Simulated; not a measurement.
# 1T-IrSTe bilayer (AB) in a perpendicular field

Wanted: the out-of-plane response of the 1T-IrSTe bilayer (AB). A positive field points along +c.

Program: an electronic-structure code. Level of theory: plane-wave DFT, PBE-D3(BJ), built-in PAW. Results are calculated unless marked as measured.

### 1. Starting point

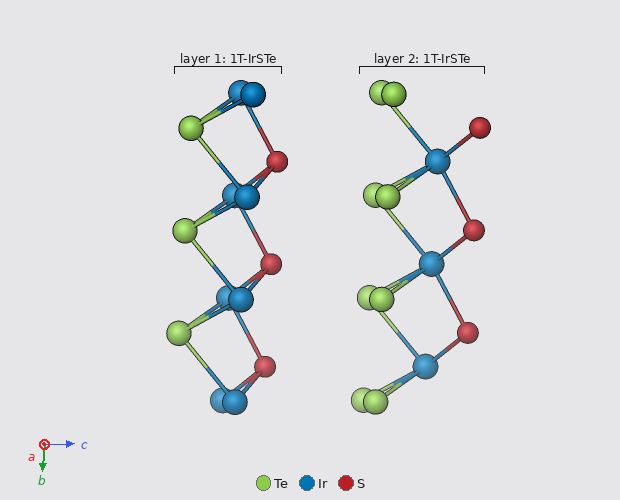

The cell as given, from the side, with the c axis across the page (tellurium green, iridium blue, sulfur red). 1×3×1 cells are drawn. Bonds to atoms that aren't drawn are left out. Some periodic images of atoms are drawn too.

The cell holds 6 atoms: 2 Te, 2 Ir and 2 S. Cell: a = 3.581 Å, b = 3.581 Å, c = 48.413 Å, α = 90.0°, β = 90.0°, γ = 120.0°. Regions: layer 1: 1T-IrSTe, 3 atoms (1 Te, 1 Ir and 1 S); layer 2: 1T-IrSTe, 3 atoms (1 Te, 1 Ir and 1 S). Vacuum lies along c.

### 2. Relaxation

The starting cell is a guess, so the in-plane lattice and the atoms are relaxed first, with the slab cut off from its images along the normal.

Contents of input.yaml:

```yaml
crystal:
  lattice:
    - [3.581057, 0.0, 0.0]
    - [-1.7905285, 3.1012863344, 0.0]
    - [0.0, 0.0, 48.4132172999]
  atoms:
    - { symbol: Te, position: [0.6666666667, 0.3333333333, 0.4100119989] }
    - { symbol: Ir, position: [0.0, 0.0, 0.4448758219], spin: 1.0 }
    - { symbol: S, position: [0.3333333333, 0.6666666667, 0.4674675618] }
    - { symbol: Te, position: [0.0, 0.0, 0.5325324382] }
    - { symbol: Ir, position: [0.3333333333, 0.6666666667, 0.5673962612], spin: 1.0 }
    - { symbol: S, position: [0.6666666667, 0.3333333333, 0.5899880011] }
  periodic: [true, true, false]
magnetization:
  spin_polarized: true
kpoints:
  mp_grid: { grid: [12, 12, 1] }
hamiltonian:
  xc: pbe
  dispersion: d3bj
scf:
  occupations: { method: fermi_dirac, width: 0.05 }
  convergence: { dr2_threshold: 1.0e-09 }
relax:
  f_tol: 0.004
  max_steps: 90
  cell: {}
output:
  write_potential: true
  write_density: true
  volumetric_format: npy
```

Started as:

```console
$ dft run input.yaml --threads 4 --pin off --max-ram 6144MiB --backend cpu --events-out ev --progress --plain --runs-dir out
```

Numbers of over 12 decimals in the logs are rounded to 6 here.

The program printed:

```text
Warning: relax.cell: scf.convergence.dr2_threshold = 1e-9 eV is looser than the 1.71338250793e-10 eV advised for a relaxation that steers and ends on the stress (1e-10 eV for each atom of the cell: 6, times the square of relax.cell.stress_2d_tol = 0.05 N/m over 18.7 Å (the atoms' height at the walk's start and 5 Å past either face), 2.672e-2 GPa, over a crystal's default 0.05). What an SCF threshold leaves in a stress goes as its square root, and in the free energy as the threshold itself, and one threshold admits the most on a small cell: [figures from the program's tests cut] Set scf.convergence.dr2_threshold to 1.71338250793e-10 eV or tighter. [rest of the remark cut]
Engine: dft, aarch64-unknown-linux-gnu
Pseudopotentials: kind: paw
Pseudopotential: Te, paw, valence charge 16, recommended cutoff 420 eV (normal), Te.paw
Pseudopotential: Ir, paw, valence charge 17, recommended cutoff 420 eV (normal), Ir.paw
Pseudopotential: S, paw, valence charge 6, recommended cutoff 420 eV (normal), S.paw
Functional definition: PBE
  parameter kappa = 0.804
  parameter beta = 0.066725
  exchange = pbe_x(kappa = kappa, mu = beta*pi^2/3)
  correlation = pbe_c(beta = beta)
Crystal: 6 atoms, lattice volume = 537.672 Å³
Basis set: ecut = 420 eV, 10331 PW (Γ), exchange–correlation on 48×48×648 points (8 copies of the dense FFT grid, shifted against one another)
Bands: 48, of which v1, the nominal top of the filled ones, is band 39 counted from 1 (38 counted from 0)
Symmetry: 6 space group operations
Space group: P3m1 (ITA 156), of the structure as read, at distance tolerance 8.1e-5 Å
Magnetic group: BNS 156.49 (UNI 1279), of the structure as read, at distance tolerance 8.1e-5 Å
k-points: 19 of 144 (time reversal used)
Non-local potential: Te, projectors of the file, l = 0: 2, l = 1: 2, l = 2: 2, l = 3: 2
Non-local potential: Ir, projectors of the file, l = 0: 3, l = 1: 2, l = 2: 2, l = 3: 1
Non-local potential: S, projectors of the file, l = 0: 2, l = 1: 2, l = 2: 2
PAW form: soft (Blöchl's): semilocal exchange-correlation on the pseudo side does not see the compensation charge
PAW one-centre angular grid: Te, 590 points (default); XC on 64 Gauss nodes
PAW one-centre angular grid: Ir, 590 points (default); XC on 64 Gauss nodes
PAW one-centre angular grid: S, 110 points (default); XC on 64 Gauss nodes
Initial density: superposition of atomic densities (neutral atoms: chi_scale 0, normalization atom)
Starting moments: Σ|m| = 2 μB on 2 of 6 sites
Initial wavefunctions: pseudopotential atomic-orbital guess
Functional: x = pbe(κ = 0.804, μ = 0.219515), c = pbe(β = 0.066725)
SCF iter   1: F=—  HF=-39636.545225 eV  |F-HF|=—  |Δ(HF+E_count)|=         —  Δρ=1.20e-2 (↑1.20e-2 ↓1.14e-2)  dr2=4.84e0  dr2_m=1.19e-1  M=1.198 μB ∫|m|=1.270 μB  β_m=0.30  ethr=3.10e-3  ⟨swp⟩=22.3  Hψ=14363  notcnv=0  defer=2
Mixer restart at iter 1: flushing history
preconditioner: auto → LDOS  [metal: Δε(μ)=0.012 eV  Ē_g=8.790 eV  σ=0.050 eV  W_gap=0.06  n_scr=30 (ndim 8)  ℏωp=10.4 eV  f_vac=0.739  D(μ)=5.61/eV (n_scr^D=20)]
spin=Collinear: LDOS preconditioning applied to the charge; magnetization (m = ρ↑ − ρ↓) channel mixes plain (no charge-response kernel on spin).
SCF iter   2: F=—  HF=-39636.974367 eV  |F-HF|=—  |Δ(HF+E_count)|=   4.29e-1  Δρ=9.02e-3 (↑9.02e-3 ↓8.74e-3)  dr2=2.37e0  dr2_m=9.73e-2  M=0.979 μB ∫|m|=1.051 μB  β_m=0.63  ethr=3.10e-3  ⟨swp⟩=2.2  Hψ=2331  notcnv=0  defer=119
SCF iter   3: F=—  HF=-39637.750874 eV  |F-HF|=—  |Δ(HF+E_count)|=   7.77e-1  Δρ=3.16e-3 (↑3.16e-3 ↓2.10e-3)  dr2=1.73e-1  dr2_m=2.58e-2  M=0.362 μB ∫|m|=0.433 μB  β_m=0.81  ethr=3.04e-3  ⟨swp⟩=3.4  Hψ=2619  notcnv=0  defer=119
SCF iter   4: F=—  HF=-39637.836153 eV  |F-HF|=—  |Δ(HF+E_count)|=         —  Δρ=1.53e-3 (↑1.29e-3 ↓1.53e-3)  dr2=4.12e-3  dr2_m=8.73e-3  M=0.042 μB ∫|m|=0.074 μB  β_m=0.81  ethr=2.21e-4  ⟨swp⟩=3.7  Hψ=3816  notcnv=0  defer=122
SCF iter   5: F=—  HF=-39637.836859 eV  |F-HF|=—  |Δ(HF+E_count)|=   7.06e-4  Δρ=2.85e-4 (↑2.85e-4 ↓2.68e-4)  dr2=1.01e-3  dr2_m=2.74e-4  M=0.011 μB ∫|m|=0.022 μB  β_m=0.87  ethr=5.28e-6  ⟨swp⟩=3.2  Hψ=4225  notcnv=0  defer=122
SCF iter   6: F=—  HF=-39637.837112 eV  |F-HF|=—  |Δ(HF+E_count)|=   2.53e-4  Δρ=1.07e-4 (↑6.45e-5 ↓1.07e-4)  dr2=1.18e-4  dr2_m=2.22e-5  M=0.003 μB ∫|m|=0.007 μB  β_m=0.83  ethr=1.30e-6  ⟨swp⟩=3.4  Hψ=3774  notcnv=0  defer=122
SCF iter   7: F=—  HF=-39637.837110 eV  |F-HF|=—  |Δ(HF+E_count)|=   1.53e-6  Δρ=3.42e-5 (↑3.42e-5 ↓2.72e-5)  dr2=2.04e-5  dr2_m=1.72e-6  M=0.001 μB ∫|m|=0.002 μB  β_m=0.76  ethr=1.51e-7  ⟨swp⟩=2.9  Hψ=3734  notcnv=0  defer=122
SCF iter   8: F=—  HF=-39637.837112 eV  |F-HF|=—  |Δ(HF+E_count)|=   1.10e-6  Δρ=7.94e-6 (↑7.94e-6 ↓6.89e-6)  dr2=1.32e-6  dr2_m=1.81e-7  M=0.000 μB ∫|m|=0.001 μB  β_m=0.77  ethr=2.61e-8  ⟨swp⟩=3.3  Hψ=3728  notcnv=0  defer=122
SCF iter   9: F=—  HF=-39637.837113 eV  |F-HF|=—  |Δ(HF+E_count)|=   1.04e-6  Δρ=2.99e-6 (↑2.89e-6 ↓2.99e-6)  dr2=1.28e-7  dr2_m=2.54e-8  M=0.000 μB ∫|m|=0.000 μB  β_m=0.73  ethr=1.69e-9  ⟨swp⟩=2.9  Hψ=3659  notcnv=0  defer=122
SCF iter  10: F=—  HF=-39637.837113 eV  |F-HF|=—  |Δ(HF+E_count)|=   4.66e-8  Δρ=1.27e-6 (↑1.27e-6 ↓1.13e-6)  dr2=1.59e-8  dr2_m=5.34e-9  M=0.000 μB ∫|m|=0.000 μB  β_m=0.78  ethr=1.64e-10  ⟨swp⟩=3.4  Hψ=3986  notcnv=0  defer=122
SCF iter  11: F=—  HF=-39637.837113 eV  |F-HF|=—  |Δ(HF+E_count)|=   3.90e-8  Δρ=5.00e-7 (↑4.56e-7 ↓5.00e-7)  dr2=1.87e-9  dr2_m=9.06e-10  M=0.000 μB ∫|m|=0.000 μB  β_m=0.81  ethr=2.04e-11  ⟨swp⟩=3.1  Hψ=3969  notcnv=0  defer=122
SCF iter  12: F=—  HF=-39637.837113 eV  |F-HF|=—  |Δ(HF+E_count)|=   1.67e-8  Δρ=1.42e-7 (↑1.42e-7 ↓1.36e-7)  dr2=3.28e-10  dr2_m=5.54e-11  M=0.000 μB ∫|m|=0.000 μB  β_m=0.75  ethr=2.39e-12  ⟨swp⟩=3.2  Hψ=4149  notcnv=0  defer=122
SCF iter  13: F=-39637.837113 eV  HF=-39637.837113 eV  |F-HF|=8.15e-10  |Δ(HF+E_count)|=  8.44e-10  Δρ=6.31e-8 (↑5.09e-8 ↓6.31e-8)  dr2=5.60e-11  dr2_m=6.63e-12  M=0.000 μB ∫|m|=0.000 μB  ethr=1.00e-12  ⟨swp⟩=7.6  Hψ=13224  notcnv=0
WARN: the starting moments were not kept: the SCF closed with an absolute magnetisation of 5.8e-6 μB, where they sum to 2 μB in size (2 sites). That is at most 0.1 of that sum. Measured as dr2_m measures the in/out step, that magnetisation stands 2.7e-12 eV from none, at or under the dr2_threshold of 1.0e-9 eV: it is no larger than a step whose dr2_m would equal this threshold. The system may hold no moment; this SCF [...]
SCF 1 converged in 13 iterations: F = -39637.837113 eV  dr2 = 5.60e-11
[...]
preconditioner: auto → LDOS  [metal: Δε(μ)=0.009 eV  Ē_g=8.526 eV  σ=0.050 eV  W_gap=0.04  n_scr=24 (ndim 8)  ℏωp=10.5 eV  f_vac=0.740  D(μ)=2.47/eV (n_scr^D=14)]
spin=Collinear: LDOS preconditioning applied to the charge; magnetization (m = ρ↑ − ρ↓) channel mixes plain (no charge-response kernel on spin).
SCF iter   2: F=—  HF=-39637.918596 eV  |F-HF|=—  |Δ(HF+E_count)|=   2.58e-4  Δρ=4.88e-6 (↑4.88e-6 ↓4.87e-6)  dr2=1.83e-7  dr2_m=1.37e-11  M=0.000 μB ∫|m|=0.000 μB  β_m=0.54  ethr=2.33e-9  ⟨swp⟩=2.9  Hψ=3812  notcnv=0
SCF iter   3: F=—  HF=-39637.918596 eV  |F-HF|=—  |Δ(HF+E_count)|=   2.47e-7  Δρ=1.53e-6 (↑1.53e-6 ↓1.53e-6)  dr2=1.19e-8  dr2_m=3.42e-12  M=0.000 μB ∫|m|=0.000 μB  β_m=0.58  ethr=2.35e-10  ⟨swp⟩=3.2  Hψ=3396  notcnv=0
SCF iter   4: F=—  HF=-39637.918596 eV  |F-HF|=—  |Δ(HF+E_count)|=   1.31e-7  Δρ=3.99e-7 (↑3.98e-7 ↓3.99e-7)  dr2=1.00e-9  dr2_m=8.54e-13  M=0.000 μB ∫|m|=0.000 μB  β_m=0.63  ethr=1.52e-11  ⟨swp⟩=3.2  Hψ=3951  notcnv=0
iter 5 met the thresholds in force, and the SCF goes on: an eigenvalue changes by 2.46 meV, over its tolerance of 0.05 meV (output.eigenvalues, Limitations)
SCF iter   5: F=-39637.918596 eV  HF=-39637.918596 eV  |F-HF|=1.09e-8  |Δ(HF+E_count)|=   4.27e-8  Δρ=1.16e-7 (↑1.15e-7 ↓1.16e-7)  dr2=1.92e-10  dr2_m=1.73e-13  M=0.000 μB ∫|m|=0.000 μB  β_m=0.62  ethr=1.28e-12  ⟨swp⟩=15.9  Hψ=15357  notcnv=0
iter 6 met the thresholds in force, and the SCF goes on: an eigenvalue changes by 2.14 meV, over its tolerance of 0.05 meV (output.eigenvalues, Limitations)
SCF iter   6: F=-39637.918596 eV  HF=-39637.918596 eV  |F-HF|=1.02e-9  |Δ(HF+E_count)|=   9.30e-9  Δρ=2.27e-8 (↑2.18e-8 ↓2.27e-8)  dr2=2.13e-11  dr2_m=4.13e-14  M=0.000 μB ∫|m|=0.000 μB  β_m=1.00  ethr=1.00e-12  ⟨swp⟩=9.1  Hψ=11422  notcnv=0
Mixer restart at iter 6: flushing history
SCF iter   7: F=-39637.918596 eV  HF=-39637.918596 eV  |F-HF|=1.68e-9  |Δ(HF+E_count)|=   1.41e-9  Δρ=3.50e-8 (↑3.50e-8 ↓3.44e-8)  dr2=1.35e-9  dr2_m=2.50e-15  M=0.000 μB ∫|m|=0.000 μB  β_m=1.00  ethr=1.00e-12  ⟨swp⟩=1.2  Hψ=1846  notcnv=0  κ⁻¹=1.0e0(r=1)
SCF iter   8: F=-39637.918596 eV  HF=-39637.918596 eV  |F-HF|=1.45e-9  |Δ(HF+E_count)|=  2.91e-11  Δρ=4.47e-8 (↑4.47e-8 ↓4.46e-8)  dr2=1.32e-9  dr2_m=3.12e-15  M=0.000 μB ∫|m|=0.000 μB  β_m=1.00  ethr=1.00e-12  ⟨swp⟩=1.1  Hψ=1827  notcnv=0  κ⁻¹=2.1e-2(r=2)
SCF iter   9: F=-39637.918596 eV  HF=-39637.918596 eV  |F-HF|=2.98e-10  |Δ(HF+E_count)|=  3.64e-11  Δρ=2.45e-8 (↑2.40e-8 ↓2.45e-8)  dr2=1.59e-10  dr2_m=3.29e-15  M=0.000 μB ∫|m|=0.000 μB  ethr=1.00e-12  ⟨swp⟩=8.6  Hψ=10076  notcnv=0
the starting moments were not kept: the SCF closed with an absolute magnetisation of 1.4e-7 μB, where they sum to 2 μB in size (2 sites). That is at most 0.1 of that sum. Measured as dr2_m measures the in/out step, that magnetisation stands 8.1e-16 eV from none, at or under the dr2_threshold of 1.0e-9 eV: it is no larger than a step whose dr2_m would equal this threshold.
SCF 10 converged in 9 iterations: F = -39637.918596 eV  dr2 = 1.59e-10
relax step  10: F+E_penalty+E_count = -39637.91859631 eV  Δ(F+E_penalty+E_count) = +9.040e-4 eV  max|allowed force component| = 2.533e-4 eV/Å  Δτ_max = 0.0000 Å  P = +0.004 N/m  Ω = 521.363 Å³  fix = [c, alpha, beta]  reactions: c +0.000 N/m  stress off target by 4.21e-3 N/m on what of the cell is left free  SCF on the basis re-selected at this cell (its energy is not comparable with the rows above)  (9 SCF iters)
basis re-selected at this cell: Δ(F+E_penalty+E_count) = +9.040e-4 eV, ΔP = +0.006 N/m vs the last step (what re-selecting the basis moved, of the pressure what is left beyond the Pulay correction that the steps carried, after the strain that the cell walked since its last selection, with what the two solves' SCF thresholds leave and, on support functions, any second-order correction that the steps lacked; it is no m [...]
WARN: The output density's exchange-correlation potential varies sharply where the density is thin. Do not read a vacuum level from v_tot or v_xc, or from such a field of the output density. On a cell that repeats whose density bears no net charge and no dipole along the vacuum's axis use v_es (v_loc + v_h of the components); under efield.dipole_correction with no amplitude use v_es + v_field, which holds any externa [...]
SCF converged after 9 iterations
an eigenvalue changed by more than its tolerance at an iteration that met the thresholds in force, so the SCF went on 2 times, its first undamped step at iteration 6: the last check found none over its tolerance
Magnetization: 0.0000 μB (39.0000 up, 39.0000 down)
Absolute magnetization: 0.0000 μB (∫|ρ↑−ρ↓|, with the PAW one-centre terms)
Spin contamination: 0.0000 ħ² per cell (⟨S²⟩ above its minimum at these occupations)
Per-site moments (μB) at R_I (Å): [(-7.582875308238505e-9, 1.130088), (4.079850634676603e-9, 0.958028), (6.876851923116296e-9, 0.958028), (1.6853555181004952e-8, 1.137201), (4.997837700936043e-9, 0.956773), (-9.43833372750865e-9, 0.956773)]
Free energy (F): -39637.918596 eV
Harris-Foulkes:  -39637.918596 eV  (|F-HF|=2.98e-10)
Internal energy: -39637.899109 eV  (E = F + TS)
E sigma→0 (E₀):  -39637.908852 eV
Entropy (-TS):   -0.019488 eV (-3.248 meV/atom)
Fermi energy:    -4.755857 eV
--- Per-component energies (eV) ---
  E_band       = -2295.075738
  E_kinetic    = 1825.685298
  E_local      = -438130.479839  (includes V_loc(G=0)·N_el)
  E_nonlocal   = -416.319013
  E_hartree    = 218322.543868
  E_xc         = -978.789323
  E_vxc        = -983.434942  (∫ρ·V_xc dr)
  E_paw        = -28973.455271  (= ΣΔE_a)
  E_vpaw       = -1235.611008  (= ΣTr[D̂ρ^β])
  E_aug_tail   = -0.000237  (compensation charges beyond the density's cutoff)
  E_ewald      = 208715.306184
  E_disp       = -2.390775  (pairwise vdW)
  E_smearing   = -0.019488  (= −TS)
  E_closure    = -0.000000  (closes the sum)
  Σ components = -39637.918596   (vs F -39637.918596, Δ=0.00e0)
--- Forces (eV/Å), atoms counted from 1 ---
  atom   1  Te     0.00000000     0.00000000    -0.00023903
  atom   2  Ir     0.00000000     0.00000000    -0.00024058
  atom   3  S      0.00000000     0.00000000     0.00023120
  atom   4  Te     0.00000000     0.00000000    -0.00014165
  atom   5  Ir     0.00000000     0.00000000     0.00025372
  atom   6  S      0.00000000     0.00000000     0.00013877
  max |Σ_I F_I| component: 2.42e-6 eV/Å
--- 2D stress c σ (N/m, compression-positive) ---
        0.004209       0.000000       0.000000
       -0.000000       0.004209      -0.000000
        0.000000      -0.000000       0.000000
  P = ½ c Tr σ = 0.0042 N/m
--- Band table (eV; the first three rows and the last of 38) ---
  k-point 0 ↑: bands = [... 35 lower, -4.7518, -4.4058, -4.4058, -4.2010, -4.2010, -1.6306, -1.6306, -1.4757, ... 5 higher]
  k-point 1 ↑: bands = [... 35 lower, -5.2067, -4.3964, -4.2085, -4.1843, -4.1289, -2.2776, -2.0621, -1.8288, ... 5 higher]
  k-point 2 ↑: bands = [... 35 lower, -5.7787, -4.4631, -4.4449, -4.2359, -4.2329, -3.0415, -2.8383, -2.1724, ... 5 higher]
  k-point 18 ↓: bands = [... 35 lower, -6.4320, -5.9860, -5.8437, -5.4784, -5.4664, -4.0180, -3.9818, -2.2746, ... 5 higher]
  the weakly bound empty levels are not read free of the cell's end (no_gap_told)
--- Relaxed structure (9 steps of the walk, 9 accepted, 1 SCFs on fresh bases) ---
  F+E_penalty+E_count = -39637.91859631 eV   max|allowed force component| = 2.533e-4 eV/Å   (the final SCF, on the basis selected at the relaxed cell)
  cell:  # Å, volume = 521.3629 Å³
    - [3.526328, 0, 0]
    - [-1.763164, 3.053890, 0]
    - [0, 0, 48.4132172999]
  atoms:
    - { symbol: Te, position: [0.666667, 0.333333, 0.408376] }
    - { symbol: Ir, position: [2.3649577037288443e-18, 0, 0.446240] }
    - { symbol: S, position: [0.333333, 0.666667, 0.469324] }
    - { symbol: Te, position: [-5.2044372847863505e-18, 0, 0.529530] }
    - { symbol: Ir, position: [0.333333, 0.666667, 0.567924] }
    - { symbol: S, position: [0.666667, 0.333333, 0.590878] }
```

Elapsed: 5.2 min, on 4 threads of Arm Neoverse V1, shared host; peak memory 1.4 GiB; 21 min of CPU time.

Step by step:

```tsv
step	energy less that of the first step (eV)	largest force component (eV/Å)	volume (Å³)
1	0.0000	0.7828	537.67
2	-0.0189	0.5473	540.49
3	-0.0727	0.1667	534.54
4	-0.0735	0.1899	532.00
5	-0.0769	0.1175	531.04
6	-0.0799	0.0841	528.04
7	-0.0818	0.0622	523.65
8	-0.0824	0.0043	521.54
9	-0.0824	0.0004	521.36
10*	-0.0815	0.0003	521.36
```

Relaxation steps marked * repeat the geometry before them on a plane-wave basis chosen anew for their cell, so energy and pressure can jump there.

The run keeps the 6 symmetry operations that it works with, so distortions that break them were not tested.

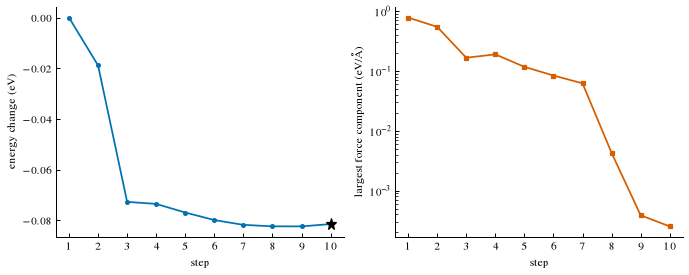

Energy and largest force along the relaxation. Stars mark steps on a basis chosen anew.

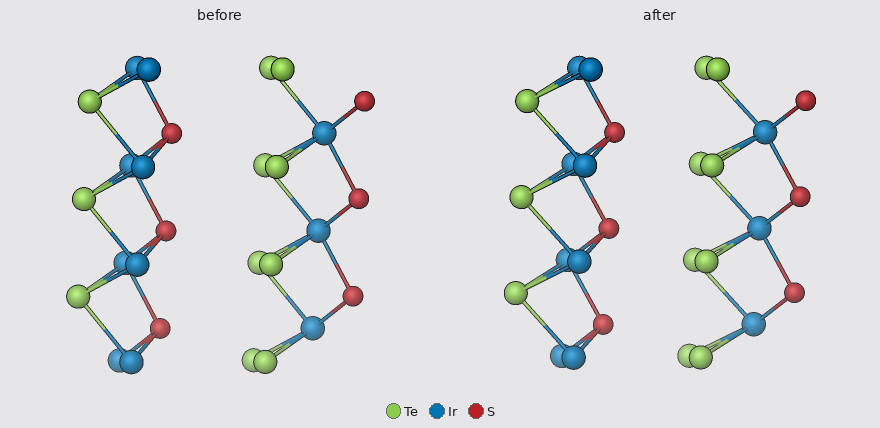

Before and after, at one scale. Bonds to atoms that aren't drawn are left out.

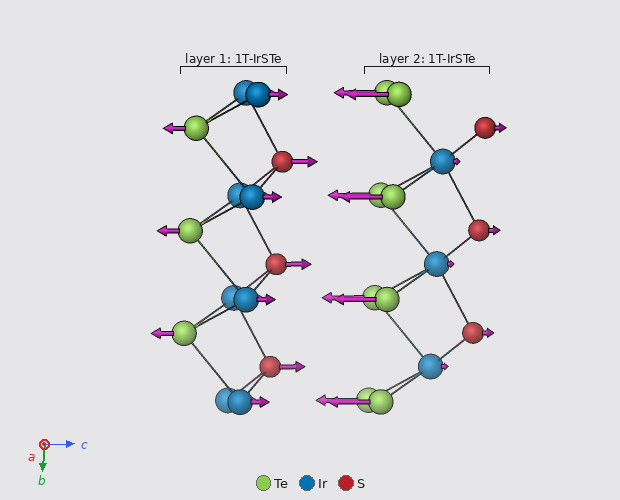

Displacements in the relaxation, exaggerated, measured against the changing cell; the longest in the cell stands for 0.15 Å. Bonds to atoms that aren't drawn are left out. 1×3×1 cells are drawn. Some periodic images of atoms are drawn too.

```tsv
cell as run	before	after	change
a (Å)	3.581	3.526	-1.5 %
b (Å)	3.581	3.526	-1.5 %
```

The atoms that moved most (Å, along periodic axes as changes of fractional coordinates times the final cell, across vacuum about the mean position):

```tsv
atom	dx	dy	dz	length
Te4	0.000	0.000	-0.145	0.145
S3	0.000	0.000	0.090	0.090
Te1	0.000	0.000	-0.079	0.079
Ir2	0.000	0.000	0.066	0.066
S6	0.000	0.000	0.043	0.043
Ir5	0.000	0.000	0.026	0.026
```

The relaxed structure:

```xyz
6
Lattice="3.5263 0.0000 0.0000 -1.7632 3.0539 0.0000 0.0000 0.0000 48.4132" Properties=species:S:1:pos:R:3
Te    1.7632    1.0180   19.7708
Ir    0.0000    0.0000   21.6039
S     0.0000    2.0359   22.7215
Te    0.0000    0.0000   25.6362
Ir    0.0000    2.0359   27.4951
S     1.7632    1.0180   28.6063
```

Numbers from this step:

| Item | Value |
| --- | --- |
| energy at zero smearing | -39637.9089 eV |

The lattice constant a goes from 3.581 to 3.526 Å.

(Part 1 of 3 ends here.)

[Logs are printed without paths, hosts, clocks, repeated set-up lines and the standing remarks that a program may print on its own settings, such as how far it seeks lower states.]

[Hosts, paths, dates, database ids (printed as entryN), source tags and the programs' standing remarks are cut or masked in the printed files.]

[Maps of the electrostatic potential energy from the program leave out the sawtooth potential of an applied field or a dipole correction, so their vacuum need not be flat; planar profiles and work functions include it.]
